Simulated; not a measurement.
A series of calculations on ZrN3H7BrF

Part 1: Relaxation

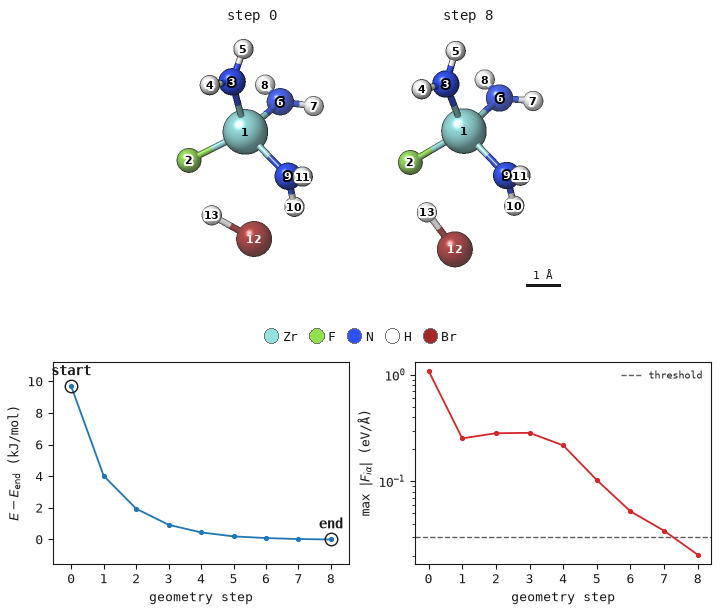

First and last geometry of a relaxation of ZrN3H7BrF, with the history of the run. A ball-and-stick model, seen from a free direction.

The run was meant to prepare an end point of a later path (reaction) calculation, from a guessed geometry; whether the relaxed structure still is that end point isn't judged here.

Theory: RKS PBE/def2-SVP.

Input file:
```yaml
crystal:
  periodic: [false, false, false]
  atoms:
    - { symbol: Zr, position_ang: [0.094905, 0.032211, -0.057471] }
    - { symbol: F, position_ang: [0.11477, 0.053996, 1.920035] }
    - { symbol: "N", position_ang: [1.999036, -0.022218, -0.81797] }
    - { symbol: H, position_ang: [2.737786, -0.648846, -0.470557] }
    - { symbol: H, position_ang: [2.417033, 0.594153, -1.524286] }
    - { symbol: "N", position_ang: [-0.765183, 1.712003, -0.833978] }
    - { symbol: H, position_ang: [-1.520078, 1.766815, -1.527421] }
    - { symbol: H, position_ang: [-0.644262, 2.65124, -0.430704] }
    - { symbol: "N", position_ang: [-0.904513, -1.565409, -0.830836] }
    - { symbol: H, position_ang: [-1.827001, -1.809428, -0.439197] }
    - { symbol: H, position_ang: [-0.617468, -2.301161, -1.485103] }
    - { symbol: Br, position_ang: [-3.292846, -0.31789, 1.847762] }
    - { symbol: H, position_ang: [-1.919679, -0.145466, 2.446027] }
basis:
  gaussian: { orbitals: def2-SVP }
hamiltonian:
  xc: pbe
relax:
  f_tol: 0.03
  max_steps: 50
output:
  orbitals: {}
```

Run as
```bash
dft run input.yaml --threads 4 --pin off --max-ram 5120MiB --backend cpu --events-out ev --progress --plain --runs-dir out
```

### Read the history and describe the run.

It converged. The atom that moves furthest after the best rigid fit is Br12 (0.57 Å). By element the largest moves are Br 0.57 Å, F 0.24 Å, H 0.22 Å, N 0.15 Å, Zr 0.10 Å. Some distances before and after: Zr1–H13 3.218 → 3.067 Å, Br12–H13 1.508 → 1.465 Å, Zr1–F2 1.978 → 1.988 Å, Zr1–N3 2.051 → 2.041 Å. Over 8 geometry steps the energy falls by 9.69 kJ/mol. The largest force component goes from 1.1 to 0.02 eV/Å. The run took 21 s on 4 threads of Arm Neoverse V2, on a shared host, peak memory 0.24 GiB.

Part 2: Relaxation

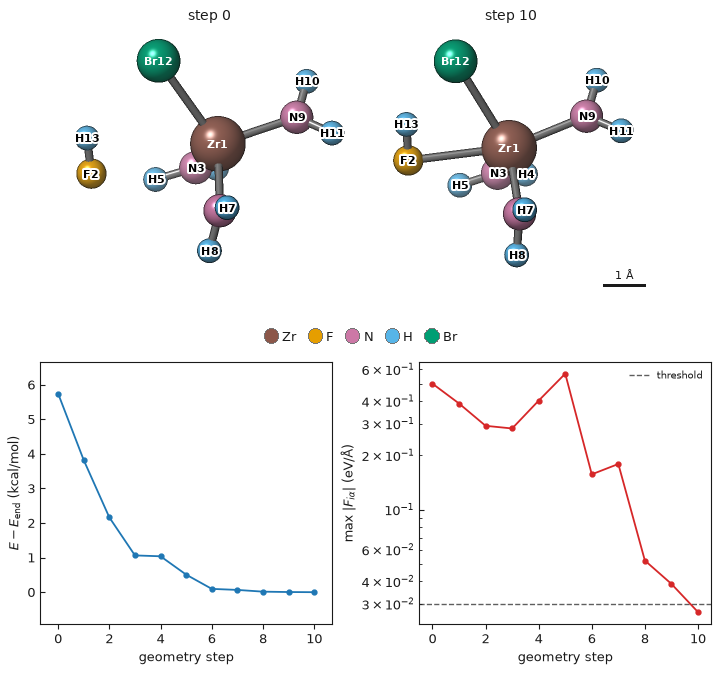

First and last geometry of a relaxation of ZrN3H7BrF, with the history of the run. A ball-and-stick model, seen from a free direction.

The run was meant to prepare an end point of a later path (reaction) calculation, from a guessed geometry; whether the relaxed structure still is that end point isn't judged here.

Method: RKS PBE/def2-SVP.

Input
```yaml
crystal:
  periodic: [false, false, false]
  atoms:
    - { symbol: Zr, position_ang: [-0.620079, -0.260728, -0.239339] }
    - { symbol: F, position_ang: [0.497201, 1.419625, 2.212431] }
    - { symbol: "N", position_ang: [1.376364, -0.44465, 0.055625] }
    - { symbol: H, position_ang: [2.083952, -1.050451, -0.373769] }
    - { symbol: H, position_ang: [1.803419, 0.110195, 0.810496] }
    - { symbol: "N", position_ang: [-1.011184, 1.563429, -1.042648] }
    - { symbol: H, position_ang: [-1.970877, 1.900784, -1.201402] }
    - { symbol: H, position_ang: [-0.364189, 2.339488, -1.234606] }
    - { symbol: "N", position_ang: [-1.097451, -1.616841, -1.669016] }
    - { symbol: H, position_ang: [-1.080842, -2.629062, -1.484268] }
    - { symbol: H, position_ang: [-1.448215, -1.472202, -2.622878] }
    - { symbol: Br, position_ang: [-2.13654, -0.798397, 1.907763] }
    - { symbol: H, position_ang: [-0.159059, 0.93881, 2.677912] }
basis:
  gaussian: { orbitals: def2-SVP }
hamiltonian:
  xc: pbe
relax:
  f_tol: 0.03
  max_steps: 50
output:
  orbitals: {}
```

Run as
```bash
dft run input.yaml --threads 4 --pin off --max-ram 5120MiB --backend cpu --events-out ev --progress --plain --runs-dir out
```

Read the history and describe the run.

Answer. It converged. Over 10 geometry steps the energy falls by 5.75 kcal/mol. The largest force component goes from 0.5 to 0.027 eV/Å. The atom that moves furthest after the best rigid fit is H13 (0.63 Å). By element the largest moves are H 0.63 Å, F 0.54 Å, N 0.27 Å, Zr 0.26 Å, Br 0.10 Å. Among the contacts that change: Zr1–F2 3.175 → 2.473 Å, Br12–H13 2.743 → 2.067 Å, Zr1–H13 3.188 → 2.590 Å, F2–H13 0.937 → 0.986 Å. New bonds form, among them: Zr1–F2 (3.18 → 2.47 Å). Among the angles between lasting bonds that change: N3–Zr1–Br12 115.0° → 123.1°, N9–Zr1–Br12 107.3° → 99.9°, Zr1–N3–H5 117.8° → 122.6°.

Limits of the set-up: the start holds two separate molecules, 2.3 Å apart at their closest, whose relative position is a soft coordinate and is computed without a dispersion correction.

Part 3: Path

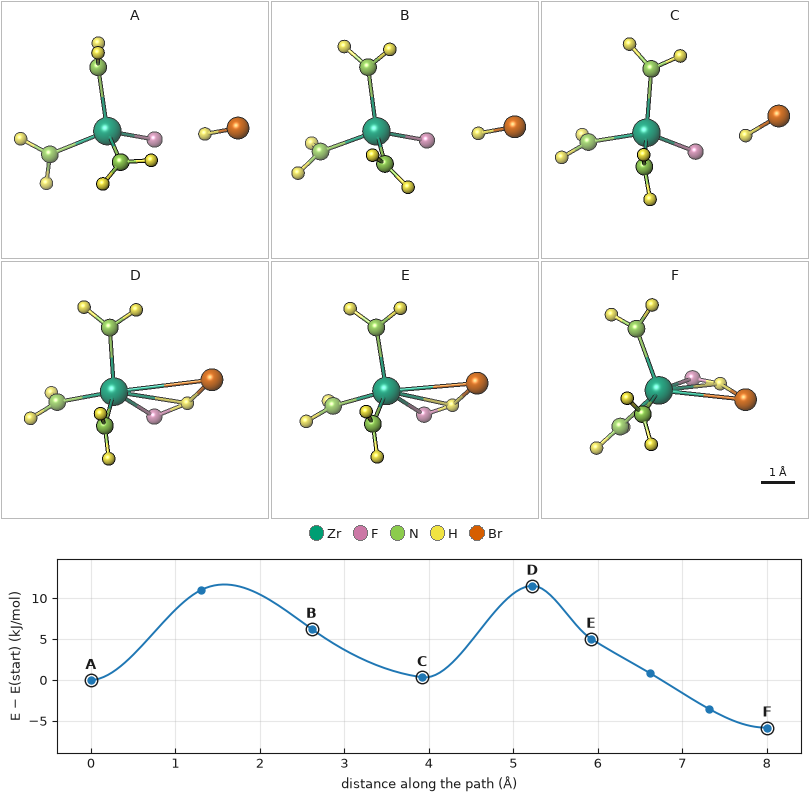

NEB run on ZrN3H7BrF. Images are numbered from 0 (start) to 8 (end). Frames A to F are images 0, 2, 3, 4, 5, 8. A ball-and-stick model, seen at a tilt.

Theory: RKS PBE/def2-SVP. Set-up: 7 movable images; climbing image; force threshold 0.05 eV/Å; iteration limit 60; starting path through a guess of the saddle point.

Describe the mechanism and the energy profile.

The path has more than one stage, and so few images may leave a stage unresolved. Forming: F–H (1.75 → 0.99 Å), Br–Zr (4.07 → 2.70 Å). The highest point, image 4, lies 11.5 kJ/mol above the start and 17.3 kJ/mol above the end; the end is at −5.8 kJ/mol relative to the start. The profile has 2 maxima (images 1, 4) with a dip at image 3 (+0.3 kJ/mol), so the process runs in steps. The band converged in 20 iterations. The largest component of the band force went from 4.9 to 0.04 eV/Å. The climbing image converged on the top of the path. Its vibrational analysis gives one imaginary mode (134i cm⁻¹), as a transition state must have.

Cost: 4.9 min on 4 threads of Arm Neoverse V2 (shared host), peak memory 0.25 GiB.
